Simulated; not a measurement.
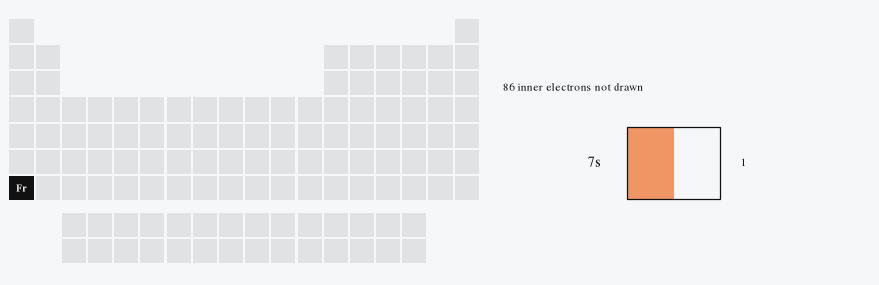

**Figure 1.** Left, the place of francium in the periodic table; right, the outer shells as the input fills them: a box for each of the 2l + 1 orbitals, shaded by the share of the shell that is filled, with the electron count at the right.

Atomic calculation, with input and output: Fr

System: the neutral francium atom in the configuration [Rn] 7s1 (high spin).
Method: scalar-relativistic Kohn-Sham, PBE, spin-polarised, spherical densities, finite nucleus (the in-house radial solver).

The input:
```
Z 87
configuration [Rn] 7s1
relativity scalar-relativistic
functional pbe,pbe
spin polarised
nucleus finite rms 5.6951 fm
c 137.035999084
mesh_step 0.003
max_iterations 93
```

Energies in input and log are in hartree, lengths in bohr (the nuclear radius in fm).

Launched within a batch (the task file carries these settings):
```bash
python <driver script> task.json out
```

Output:
```
1s      1   1.0000       -3723.02771380
2s      1   1.0000        -681.16252435
2p      1   3.0000        -576.08217438
3s      1   1.0000        -168.03058700
3p      1   3.0000        -138.39812520
3d      1   5.0000        -110.38994066
4s      1   1.0000         -40.64987086
4p      1   3.0000         -30.94586087
4d      1   5.0000         -20.40973499
4f      1   7.0000          -8.97302711
5s      1   1.0000          -8.13980242
5p      1   3.0000          -5.27444524
5d      1   5.0000          -2.11671137
6s      1   1.0000          -1.04332516
6p      1   3.0000          -0.44915404
7s      1   1.0000          -0.08649895
1s      2   1.0000       -3723.02761541
2s      2   1.0000        -681.16246572
2p      2   3.0000        -576.08212816
3s      2   1.0000        -168.03052719
3p      2   3.0000        -138.39806788
3d      2   5.0000        -110.38988622
4s      2   1.0000         -40.64977835
4p      2   3.0000         -30.94575644
4d      2   5.0000         -20.40961543
4f      2   7.0000          -8.97290286
5s      2   1.0000          -8.13960313
5p      2   3.0000          -5.27416342
5d      2   5.0000          -2.11618999
6s      2   1.0000          -1.04203757
6p      2   3.0000          -0.44527310
7s      2   0.0000          -0.06238183
Etot -24248.404982832948
Ekin 27892.319935101463
Encl -60887.782289846014
Eh 9174.800479612875
Exc -427.74310770127016
err 5.641028932123443e-09
it 18
```

Outcome:

- outcome: converged
- total energy: −24248.4050 hartree
- kinetic energy: 27892.3199 hartree
- electron–nucleus energy: −60887.7823 hartree
- Hartree energy: 9174.8005 hartree
- exchange–correlation energy: −427.743108 hartree
- radius at density 0.001 e/bohr³: 4.91 bohr
- SCF iterations: 18
- hardware: 1 thread of Intel Xeon, 163 GiB of memory available, shared host
- wall time: 0.73 s

What is odd here:

A numerical setting was moved from its usual value: mesh step h = 0.003. The program ran to the end, and its total energy equals that of the same run with the usual input (−24248.40498 hartree) within 10⁻⁵ hartree, so the oddity leaves no trace in it.
